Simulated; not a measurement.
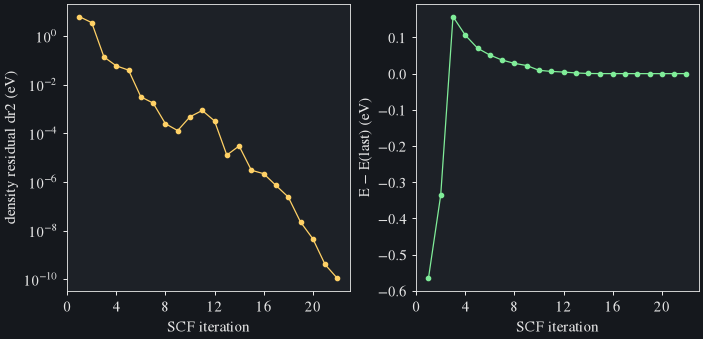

The plot shows the SCF iterations of a calculation: density residual dr2, Harris–Foulkes energy less its last value. dr2 is the charge part; the magnetisation has a residual of its own.

Program: an electronic-structure code.

```
crystal:
  lattice:
    - [4.8471937119, 0.0, 0.0]
    - [-2.423596856, 4.1977928916, 0.0]
    - [0.0, 0.0, 6.2289223844]
  atoms:
    - { symbol: Sc, position: [0.3333333333, 0.6666666667, 0.7619071082], spin: 1.0 }
    - { symbol: Sc, position: [0.3333333333, 0.6666666667, 0.2380928918], spin: 1.0 }
    - { symbol: Sc, position: [0.6666666667, 0.3333333333, 0.2380928918], spin: 1.0 }
    - { symbol: Sc, position: [0.6666666667, 0.3333333333, 0.7619071082], spin: 1.0 }
    - { symbol: Ta, position: [0.0, 0.0, 0.0] }
basis:
  ecutwfc: 420
kpoints:
  mp_grid: { grid: [6, 6, 4] }
hamiltonian:
  xc: pbe
scf:
  occupations: { method: gaussian, width: 0.1 }
  lower_state_search: "off"
output:
  forces: true
  stress: true
  eigenvalues: true
  populations: true
magnetization:
  spin_polarized: true
```

Launched with:
```bash
dft run input.yaml --threads 1 --pin off --max-ram 2560MiB --backend cpu --events-out ev --progress --plain --runs-dir out
```

> Did the calculation converge?

Converged, in 22 iterations. The residual falls unevenly and jumps up by a factor of two or more twice on the way down. The program keeps the magnetisation out of the quasi-Newton mixer until iteration 8 and then restarts the mixer with it. The program put off closing at iteration 19, as the moment had not settled.

The PBE single point behind this (5 atoms in its input) took 27 s on one thread of Arm Neoverse V2, with a peak memory of 0.47 GiB. The host was shared, so the time is rough. The program was a development build.
